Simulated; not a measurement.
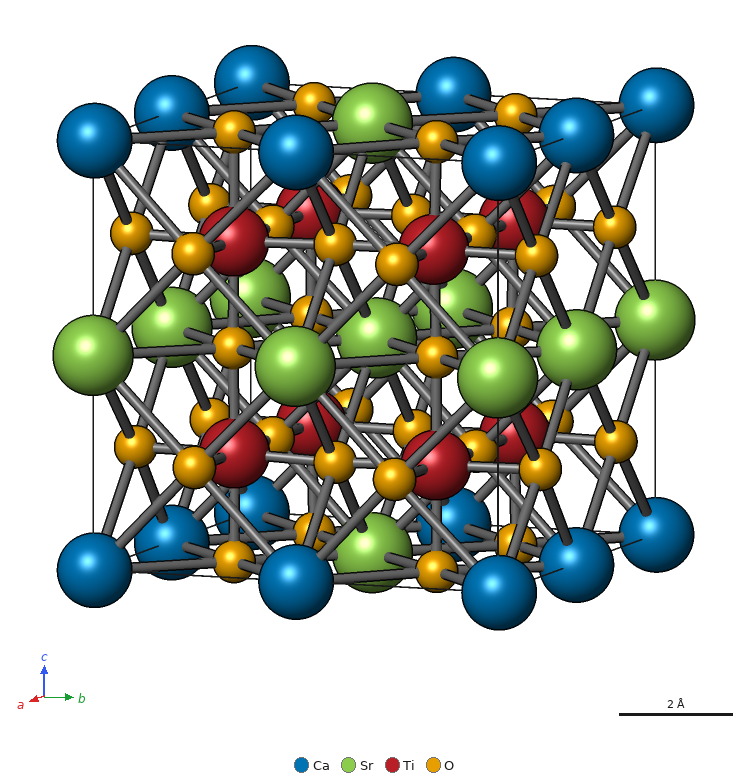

Fig. 1: The starting structure (ball-and-stick view of the cell of the calculation, seen slightly off an axis). An atom can appear more than once, as a periodic image.

# Geometry relaxation of Ca3Sr5Ti8O24 (part 1 of 2)

Ca3Sr5Ti8O24 (40 atoms in the cell), computed with DFT, PBEsol, PAW, plane waves.

The structure was built on a prototype by a generator; it need not be a known phase.

Input file
```yaml
crystal:
  lattice:
    - [7.744742, 0.000000, 0.000000]
    - [0.000000, 7.744742, 0.000000]
    - [0.000000, 0.000000, 7.744742]
  atoms:
    - { symbol: Ca, position: [0.998659, 0.002557, 0.999242] }
    - { symbol: Ca, position: [0.999171, 0.500858, 0.997924] }
    - { symbol: Ca, position: [0.501017, 0.999829, 0.996488] }
    - { symbol: Sr, position: [0.999117, 0.998894, 0.499235] }
    - { symbol: Sr, position: [0.998549, 0.498332, 0.499811] }
    - { symbol: Sr, position: [0.503716, 0.001473, 0.497954] }
    - { symbol: Sr, position: [0.499876, 0.495046, 0.998707] }
    - { symbol: Sr, position: [0.499350, 0.505371, 0.499141] }
    - { symbol: Ti, position: [0.249257, 0.246468, 0.251630] }
    - { symbol: Ti, position: [0.254840, 0.247707, 0.746892] }
    - { symbol: Ti, position: [0.245833, 0.748443, 0.253117] }
    - { symbol: Ti, position: [0.249431, 0.747282, 0.749893] }
    - { symbol: Ti, position: [0.752449, 0.252553, 0.252075] }
    - { symbol: Ti, position: [0.750737, 0.250197, 0.745042] }
    - { symbol: Ti, position: [0.750000, 0.749817, 0.249777] }
    - { symbol: Ti, position: [0.754064, 0.745624, 0.752147] }
    - { symbol: O, position: [0.250297, 0.254150, 0.997545] }
    - { symbol: O, position: [0.252562, 0.248278, 0.502807] }
    - { symbol: O, position: [0.249638, 0.751880, 0.997660] }
    - { symbol: O, position: [0.257018, 0.744943, 0.501753] }
    - { symbol: O, position: [0.752844, 0.251673, 0.999510] }
    - { symbol: O, position: [0.750180, 0.248192, 0.496904] }
    - { symbol: O, position: [0.750097, 0.751325, 0.002494] }
    - { symbol: O, position: [0.749655, 0.750636, 0.501421] }
    - { symbol: O, position: [0.997426, 0.248617, 0.251149] }
    - { symbol: O, position: [0.999560, 0.246520, 0.748861] }
    - { symbol: O, position: [0.003681, 0.745937, 0.250377] }
    - { symbol: O, position: [0.000232, 0.750506, 0.750640] }
    - { symbol: O, position: [0.502551, 0.250786, 0.253613] }
    - { symbol: O, position: [0.501431, 0.249687, 0.745984] }
    - { symbol: O, position: [0.495121, 0.749576, 0.247992] }
    - { symbol: O, position: [0.499510, 0.748484, 0.750906] }
    - { symbol: O, position: [0.252101, 0.000785, 0.249775] }
    - { symbol: O, position: [0.250145, 0.996996, 0.749021] }
    - { symbol: O, position: [0.252084, 0.502816, 0.249606] }
    - { symbol: O, position: [0.253299, 0.499410, 0.750780] }
    - { symbol: O, position: [0.743656, 0.004906, 0.252301] }
    - { symbol: O, position: [0.745661, 0.996235, 0.749106] }
    - { symbol: O, position: [0.749333, 0.500001, 0.242968] }
    - { symbol: O, position: [0.749857, 0.500527, 0.750188] }
  symmetry: { detect: false }
kpoints:
  mp_grid: { grid: [1, 1, 1], shift: [0.25, 0.25, 0.25] }
hamiltonian:
  xc: pbesol
scf:
  occupations: { method: fermi_dirac, width: 0.01 }
relax:
  f_tol: 0.03
  max_steps: 80
  escape_saddle: false
  adjacent_minimum: "off"
  cell: { fix: [shape] }
output:
  forces: true
  eigenvalues: true
  populations: true
```

Run on 1 × NVIDIA H100 80GB HBM3, 4 threads of AMD EPYC, 41 GiB of memory available, shared host.

Launch command:
```bash
dft run in.yaml --threads 4 --pin off --max-ram 38950MiB --runs-dir r --events-out ev --progress --plain --backend cuda --devices 0, --max-vram 37GiB
```

Output
```
Pseudopotentials: kind: paw
Functional definition: PBEsol
  exchange = pbesol_x
  correlation = pbesol_c
Crystal: 40 atoms, lattice volume = 464.538 Å³
Basis set: ecut = 420 eV, 9045 PW (Γ), exchange–correlation on 108×108×108 points (8 copies of the dense FFT grid, shifted against one another)
Bands: 200, of which v1, the nominal top of the filled ones, is band 160 counted from 1 (159 counted from 0)
Symmetry: 1 space group operations
k-points: 1
Non-local potential: Ca, projectors of the file, l = 0: 3, l = 1: 2, l = 2: 2
Non-local potential: Sr, projectors of the file, l = 0: 3, l = 1: 2, l = 2: 2
Non-local potential: Ti, projectors of the file, l = 0: 3, l = 1: 2, l = 2: 3, l = 3: 1
Non-local potential: O, projectors of the file, l = 0: 2, l = 1: 2, l = 2: 1
PAW form: soft (Blöchl's): semilocal exchange-correlation on the pseudo side does not see the compensation charge
PAW frozen core: Ca, regenerated for the run's functional, and the local potential with it (the file was generated under x = pbe(κ = 0.804, μ = 0.2195149727645171), c = pbe(β = 0.06672455060314922))
PAW frozen core: Sr, regenerated for the run's functional, and the local potential with it (the file was generated under x = pbe(κ = 0.804, μ = 0.2195149727645171), c = pbe(β = 0.06672455060314922))
PAW frozen core: Ti, regenerated for the run's functional, and the local potential with it (the file was generated under x = pbe(κ = 0.804, μ = 0.2195149727645171), c = pbe(β = 0.06672455060314922))
PAW frozen core: O, regenerated for the run's functional, and the local potential with it (the file was generated under x = pbe(κ = 0.804, μ = 0.2195149727645171), c = pbe(β = 0.06672455060314922))
PAW one-centre angular grid: Ca, 110 points (default); XC on 64 Gauss nodes
PAW one-centre angular grid: Sr, 110 points (default); XC on 64 Gauss nodes
PAW one-centre angular grid: Ti, 590 points (default); XC on 64 Gauss nodes
PAW one-centre angular grid: O, 110 points (default); XC on 64 Gauss nodes
Initial density: superposition of atomic densities (neutral atoms: chi_scale 0, normalization atom), corrected by the library's trained network
Initial wavefunctions: pseudopotential atomic-orbital guess
Functional: x = pbesol(κ = 0.804, μ = 0.12345679012345678), c = pbesol(β = 0.046)
SCF iter   1: F=—  HF=-56161.401687 eV  |F-HF|=—  |Δ(HF+E_count)|=         —  Δρ=1.76e-2  dr2=1.22e0  ethr=1.77e-3  ⟨swp⟩=8.0  Hψ=929  notcnv=0  defer=6
preconditioner: auto → Resta (q_TF=auto, 2.564 Å⁻¹)  ε∞=5.6  [insulator: Δε(μ)=2.415 eV  Ē_g=12.512 eV  σ=0.010 eV  W_gap=1.00  n_scr=122 (ndim 8)  ℏωp=26.7 eV  f_vac=0.000  D(μ)=0.00/eV (n_scr^D=0)  ε∞_Penn≈5.6]
SCF iter   2: F=—  HF=-56161.145917 eV  |F-HF|=—  |Δ(HF+E_count)|=   2.56e-1  Δρ=4.27e-3  dr2=9.25e-2  ethr=3.83e-4  ⟨swp⟩=2.0  Hψ=308  notcnv=0  defer=34
SCF iter   3: F=—  HF=-56161.131658 eV  |F-HF|=—  |Δ(HF+E_count)|=   1.43e-2  Δρ=1.31e-3  dr2=7.71e-3  ethr=2.89e-5  ⟨swp⟩=2.0  Hψ=244  notcnv=0  defer=34
SCF iter   4: F=—  HF=-56161.131555 eV  |F-HF|=—  |Δ(HF+E_count)|=   1.03e-4  Δρ=1.68e-4  dr2=7.99e-5  ethr=2.41e-6  ⟨swp⟩=2.0  Hψ=244  notcnv=0  defer=34
SCF iter   5: F=—  HF=-56161.129952 eV  |F-HF|=—  |Δ(HF+E_count)|=   1.60e-3  Δρ=3.82e-5  dr2=5.53e-6  ethr=2.50e-8  ⟨swp⟩=2.0  Hψ=313  notcnv=0  defer=34
SCF iter   6: F=—  HF=-56161.129956 eV  |F-HF|=—  |Δ(HF+E_count)|=   3.70e-6  Δρ=1.27e-5  dr2=7.65e-7  ethr=1.73e-9  ⟨swp⟩=2.0  Hψ=282  notcnv=0  defer=34
SCF iter   7: F=-56161.129956 eV  HF=-56161.129956 eV  |F-HF|=1.79e-8  |Δ(HF+E_count)|=   1.98e-7  Δρ=4.12e-6  dr2=8.05e-8  ethr=3.13e-11  ⟨swp⟩=13.0  Hψ=1393  notcnv=0
SCF 1 converged in 7 iterations: F = -56161.129956 eV  dr2 = 8.05e-8
  greatest PAW one-centre occupation: 0.999 electrons in one spin orbital (limit 2), on the Ti atom at site 12 (counted from 0), in its partial waves of l = 0
relax step   1: F+E_penalty+E_count = -56161.12995635 eV  Δ(F+E_penalty+E_count) = +0.000e0 eV  max|allowed force component| = 1.031e0 eV/Å  Δτ_max = 0.0000 Å  P = +0.294 GPa  Ω = 464.538 Å³  fix = [alpha, beta, gamma, b/a, c/a]  reactions: b/a -0.040, c/a -0.005 GPa; alpha +0.704, beta +0.718, gamma +0.687 GPa/rad  (7 SCF iters, dr2 threshold 1.00e-7 eV, accepted)
Crystal: 40 atoms, lattice volume = 464.795 Å³
Initial density: handed on by an earlier stage of this run
Initial wavefunctions: those handed on with the density
iter 1 solved again at ethr=1.54e-4 eV; its pass at ethr=3.10e-3 eV (dr2=4.93e-1 eV) is discarded
SCF iter   1: F=—  HF=-56161.492100 eV  |F-HF|=—  |Δ(HF+E_count)|=         —  Δρ=8.18e-3  dr2=5.07e-1  ethr=1.54e-4  ⟨swp⟩=8.0  Hψ=854  notcnv=0  defer=1
preconditioner: auto → Resta (q_TF=auto, 2.564 Å⁻¹)  ε∞=5.5  [insulator: Δε(μ)=2.514 eV  Ē_g=12.620 eV  σ=0.010 eV  W_gap=1.00  n_scr=122 (ndim 8)  ℏωp=26.7 eV  f_vac=0.000  D(μ)=0.00/eV (n_scr^D=0)  ε∞_Penn≈5.5]
SCF iter   2: F=—  HF=-56161.391184 eV  |F-HF|=—  |Δ(HF+E_count)|=   1.01e-1  Δρ=3.79e-3  dr2=1.35e-1  ethr=1.54e-4  ⟨swp⟩=2.0  Hψ=267  notcnv=0  defer=33
SCF iter   3: F=—  HF=-56161.354955 eV  |F-HF|=—  |Δ(HF+E_count)|=   3.62e-2  Δρ=9.13e-4  dr2=7.01e-3  ethr=4.21e-5  ⟨swp⟩=2.0  Hψ=292  notcnv=0  defer=34
SCF iter   4: F=—  HF=-56161.354337 eV  |F-HF|=—  |Δ(HF+E_count)|=   6.18e-4  Δρ=3.21e-4  dr2=5.87e-4  ethr=2.19e-6  ⟨swp⟩=2.0  Hψ=287  notcnv=0  defer=34
SCF iter   5: F=—  HF=-56161.352288 eV  |F-HF|=—  |Δ(HF+E_count)|=   2.05e-3  Δρ=9.27e-5  dr2=4.26e-5  ethr=1.84e-7  ⟨swp⟩=2.0  Hψ=320  notcnv=0  defer=34
SCF iter   6: F=—  HF=-56161.352293 eV  |F-HF|=—  |Δ(HF+E_count)|=   4.78e-6  Δρ=3.04e-5  dr2=4.14e-6  ethr=1.33e-8  ⟨swp⟩=2.0  Hψ=317  notcnv=0  defer=34
SCF iter   7: F=-56161.352294 eV  HF=-56161.352294 eV  |F-HF|=5.53e-9  |Δ(HF+E_count)|=   7.18e-7  Δρ=7.15e-6  dr2=2.31e-7  ethr=1.25e-9  ⟨swp⟩=15.0  Hψ=1229  notcnv=0
SCF 2 converged in 7 iterations: F = -56161.352294 eV  dr2 = 2.31e-7
relax step   2: F+E_penalty+E_count = -56161.35229378 eV  Δ(F+E_penalty+E_count) = -2.223e-1 eV  max|allowed force component| = 5.650e-1 eV/Å  Δτ_max = 0.0986 Å  P = +0.045 GPa  Ω = 464.795 Å³  energy of the carried Pulay correction = -1.027e-3 eV  fix = [alpha, beta, gamma, b/a, c/a]  reactions: b/a +0.039, c/a -0.026 GPa; alpha +0.727, beta +0.692, gamma +0.719 GPa/rad  (7 SCF iters, dr2 thresho
Crystal: 40 atoms, lattice volume = 465.283 Å³
iter 1 solved again at ethr=3.33e-4 eV; its pass at ethr=3.10e-3 eV (dr2=1.06e0 eV) is discarded
preconditioner: auto → Resta (q_TF=auto, 2.563 Å⁻¹)  ε∞=5.5  [insulator: Δε(μ)=2.670 eV  Ē_g=12.609 eV  σ=0.010 eV  W_gap=1.00  n_scr=122 (ndim 8)  ℏωp=26.7 eV  f_vac=0.000  D(μ)=0.00/eV (n_scr^D=0)  ε∞_Penn≈5.5]
relax step   3: F+E_penalty+E_count = -56161.55931440 eV  Δ(F+E_penalty+E_count) = -2.070e-1 eV  max|allowed force component| = 4.459e-1 eV/Å  Δτ_max = 0.2000 Å  P = -0.390 GPa  Ω = 465.283 Å³  energy of the carried Pulay correction = -2.977e-3 eV  fix = [alpha, beta, gamma, b/a, c/a]  reactions: b/a +0.082, c/a -0.043 GPa; alpha +0.615, beta +0.646, gamma +0.777 GPa/rad  (7 SCF iters, dr2 thresho
Crystal: 40 atoms, lattice volume = 463.122 Å³
preconditioner: auto → Resta (q_TF=auto, 2.565 Å⁻¹)  ε∞=5.5  [insulator: Δε(μ)=2.716 eV  Ē_g=12.600 eV  σ=0.010 eV  W_gap=1.00  n_scr=122 (ndim 8)  ℏωp=26.7 eV  f_vac=0.000  D(μ)=0.00/eV (n_scr^D=0)  ε∞_Penn≈5.5]
relax step   4: F+E_penalty+E_count = -56161.72767265 eV  Δ(F+E_penalty+E_count) = -1.684e-1 eV  max|allowed force component| = 3.270e-1 eV/Å  Δτ_max = 0.1166 Å  P = +0.139 GPa  Ω = 463.122 Å³  energy of the carried Pulay correction = +5.666e-3 eV  fix = [alpha, beta, gamma, b/a, c/a]  reactions: b/a +0.025, c/a -0.133 GPa; alpha +0.580, beta +0.577, gamma +0.687 GPa/rad  (6 SCF iters, dr2 thresho
Crystal: 40 atoms, lattice volume = 459.582 Å³
preconditioner: auto → Resta (q_TF=auto, 2.569 Å⁻¹)  ε∞=5.6  [insulator: Δε(μ)=2.840 eV  Ē_g=12.546 eV  σ=0.010 eV  W_gap=1.00  n_scr=122 (ndim 8)  ℏωp=26.8 eV  f_vac=0.000  D(μ)=0.00/eV (n_scr^D=0)  ε∞_Penn≈5.6]
relax step   5: F+E_penalty+E_count = -56161.94647270 eV  Δ(F+E_penalty+E_count) = -2.188e-1 eV  max|allowed force component| = 2.939e-1 eV/Å  Δτ_max = 0.2000 Å  P = +0.314 GPa  Ω = 459.582 Å³  energy of the carried Pulay correction = +1.991e-2 eV  fix = [alpha, beta, gamma, b/a, c/a]  reactions: b/a -0.466, c/a -0.764 GPa; alpha +0.586, beta +0.409, gamma +0.262 GPa/rad  (6 SCF iters, dr2 thresho
Crystal: 40 atoms, lattice volume = 460.259 Å³
preconditioner: auto → Resta (q_TF=auto, 2.568 Å⁻¹)  ε∞=5.6  [insulator: Δε(μ)=2.793 eV  Ē_g=12.487 eV  σ=0.010 eV  W_gap=1.00  n_scr=122 (ndim 8)  ℏωp=26.8 eV  f_vac=0.000  D(μ)=0.00/eV (n_scr^D=0)  ε∞_Penn≈5.6]
relax step   6: F+E_penalty+E_count = -56162.07738271 eV  Δ(F+E_penalty+E_count) = -1.309e-1 eV  max|allowed force component| = 1.488e-1 eV/Å  Δτ_max = 0.2000 Å  P = +0.148 GPa  Ω = 460.259 Å³  energy of the carried Pulay correction = +1.718e-2 eV  fix = [alpha, beta, gamma, b/a, c/a]  reactions: b/a -0.405, c/a -0.528 GPa; alpha +0.528, beta +0.533, gamma +0.454 GPa/rad  (6 SCF iters, dr2 thresho
Crystal: 40 atoms, lattice volume = 460.751 Å³
preconditioner: auto → Resta (q_TF=auto, 2.567 Å⁻¹)  ε∞=5.6  [insulator: Δε(μ)=2.894 eV  Ē_g=12.497 eV  σ=0.010 eV  W_gap=1.00  n_scr=122 (ndim 8)  ℏωp=26.8 eV  f_vac=0.000  D(μ)=0.00/eV (n_scr^D=0)  ε∞_Penn≈5.6]
relax step   7: F+E_penalty+E_count = -56162.10211504 eV  Δ(F+E_penalty+E_count) = -2.473e-2 eV  max|allowed force component| = 1.393e-1 eV/Å  Δτ_max = 0.1135 Å  P = +0.355 GPa  Ω = 460.751 Å³  energy of the carried Pulay correction = +1.519e-2 eV  fix = [alpha, beta, gamma, b/a, c/a]  reactions: b/a +0.071, c/a -0.275 GPa; alpha +0.422, beta +0.519, gamma +0.382 GPa/rad  (6 SCF iters, dr2 thresho
Crystal: 40 atoms, lattice volume = 462.495 Å³
preconditioner: auto → Resta (q_TF=auto, 2.566 Å⁻¹)  ε∞=5.6  [insulator: Δε(μ)=2.876 eV  Ē_g=12.495 eV  σ=0.010 eV  W_gap=1.00  n_scr=122 (ndim 8)  ℏωp=26.7 eV  f_vac=0.000  D(μ)=0.00/eV (n_scr^D=0)  ε∞_Penn≈5.6]
relax step   8: F+E_penalty+E_count = -56162.10214328 eV  Δ(F+E_penalty+E_count) = -2.824e-5 eV  max|allowed force component| = 9.790e-2 eV/Å  Δτ_max = 0.0477 Å  P = -0.454 GPa  Ω = 462.495 Å³  energy of the carried Pulay correction = +8.179e-3 eV  fix = [alpha, beta, gamma, b/a, c/a]  reactions: b/a -0.061, c/a -0.261 GPa; alpha +0.473, beta +0.536, gamma +0.493 GPa/rad  (6 SCF iters, dr2 thresho
Crystal: 40 atoms, lattice volume = 462.473 Å³
preconditioner: auto → Resta (q_TF=auto, 2.566 Å⁻¹)  ε∞=5.6  [insulator: Δε(μ)=2.972 eV  Ē_g=12.510 eV  σ=0.010 eV  W_gap=1.00  n_scr=122 (ndim 8)  ℏωp=26.7 eV  f_vac=0.000  D(μ)=0.00/eV (n_scr^D=0)  ε∞_Penn≈5.6]
relax step   9: F+E_penalty+E_count = -56162.10584866 eV  Δ(F+E_penalty+E_count) = -3.705e-3 eV  max|allowed force component| = 1.171e-1 eV/Å  Δτ_max = 0.0475 Å  P = +0.000 GPa  Ω = 462.473 Å³  energy of the carried Pulay correction = +8.271e-3 eV  fix = [alpha, beta, gamma, b/a, c/a]  reactions: b/a -0.294, c/a +0.192 GPa; alpha +0.319, beta +0.416, gamma +0.368 GPa/rad  (6 SCF iters, dr2 thresho
Crystal: 40 atoms, lattice volume = 461.088 Å³
preconditioner: auto → Resta (q_TF=auto, 2.567 Å⁻¹)  ε∞=5.6  [insulator: Δε(μ)=2.940 eV  Ē_g=12.535 eV  σ=0.010 eV  W_gap=1.00  n_scr=122 (ndim 8)  ℏωp=26.8 eV  f_vac=0.000  D(μ)=0.00/eV (n_scr^D=0)  ε∞_Penn≈5.6]
relax step  10: F+E_penalty+E_count = -56162.11779521 eV  Δ(F+E_penalty+E_count) = -1.195e-2 eV  max|allowed force component| = 9.042e-2 eV/Å  Δτ_max = 0.0330 Å  P = +0.135 GPa  Ω = 461.088 Å³  energy of the carried Pulay correction = +1.384e-2 eV  fix = [alpha, beta, gamma, b/a, c/a]  reactions: b/a -0.130, c/a -0.219 GPa; alpha +0.435, beta +0.512, gamma +0.436 GPa/rad  (6 SCF iters, dr2 thresho
Crystal: 40 atoms, lattice volume = 461.810 Å³
preconditioner: auto → Resta (q_TF=auto, 2.566 Å⁻¹)  ε∞=5.6  [insulator: Δε(μ)=2.938 eV  Ē_g=12.507 eV  σ=0.010 eV  W_gap=1.00  n_scr=122 (ndim 8)  ℏωp=26.8 eV  f_vac=0.000  D(μ)=0.00/eV (n_scr^D=0)  ε∞_Penn≈5.6]
relax step  11: F+E_penalty+E_count = -56162.11838412 eV  Δ(F+E_penalty+E_count) = -5.889e-4 eV  max|allowed force component| = 1.645e-2 eV/Å  Δτ_max = 0.0207 Å  P = -0.002 GPa  Ω = 461.810 Å³  energy of the carried Pulay correction = +1.093e-2 eV  fix = [alpha, beta, gamma, b/a, c/a]  reactions: b/a -0.127, c/a -0.097 GPa; alpha +0.389, beta +0.479, gamma +0.405 GPa/rad  (6 SCF iters, dr2 thresho
Initial wavefunctions: pseudopotential atomic-orbital guess (no wavefunctions were taken with the density)
preconditioner: auto → Resta (q_TF=auto, 2.566 Å⁻¹)  ε∞=5.6  [insulator: Δε(μ)=2.948 eV  Ē_g=12.517 eV  σ=0.010 eV  W_gap=1.00  n_scr=122 (ndim 8)  ℏωp=26.8 eV  f_vac=0.000  D(μ)=0.00/eV (n_scr^D=0)  ε∞_Penn≈5.6]
  greatest PAW one-centre occupation: 0.999 electrons in one spin orbital (limit 2), on the Ti atom at site 10 (counted from 0), in its partial waves of l = 0
relax step  12: F+E_penalty+E_count = -56162.10563879 eV  Δ(F+E_penalty+E_count) = +1.275e-2 eV  max|allowed force component| = 1.640e-2 eV/Å  Δτ_max = 0.0000 Å  P = -0.051 GPa  Ω = 461.810 Å³  fix = [alpha, beta, gamma, b/a, c/a]  reactions: b/a -0.127, c/a -0.096 GPa; alpha +0.377, beta +0.468, gamma +0.394 GPa/rad  stress off target by 5.06e-2 GPa on what of the cell is left free  SCF on the ba
Crystal: 40 atoms, lattice volume = 461.599 Å³
iter 1 solved again at ethr=6.21e-7 eV; its pass at ethr=3.10e-3 eV (dr2=1.99e-3 eV) is discarded
```
